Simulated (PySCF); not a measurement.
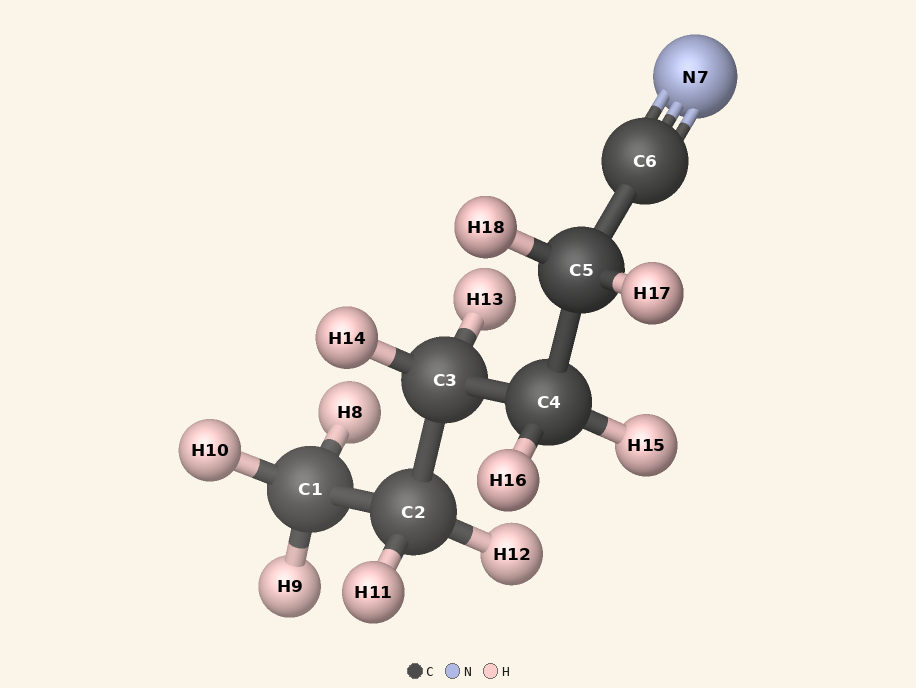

Computed geometry: PBE0-D3(BJ)/def2-SVP optimisation. No frequency run is at hand to confirm it as a minimum. Electric field gradients from the ground-state density, PBE0/pcSseg-1 in benzene (IEF-PCM) (PySCF 2.14.0), non-relativistic apart from any core potentials.

Give the largest field-gradient component, the quadrupole coupling constant and the asymmetry for 14N at N7 (Q = 20.44 mb), 2H at H8 (Q = 2.86 mb), 2H at H9 (Q = 2.86 mb).

| atom | V_zz (a.u.) | e²qQ/h (MHz) | η |
| --- | --- | --- | --- |
| N7 | −0.895 | −4.30 | 0.05 |
| H8 | 0.290 | 0.195 | 0.02 |
| H9 | 0.294 | 0.197 | 0.02 |

Cost: the PBE0/pcSseg-1 NMR shielding run behind this (18 atoms in its input) took 32 s of wall time on one thread (processor not recorded).
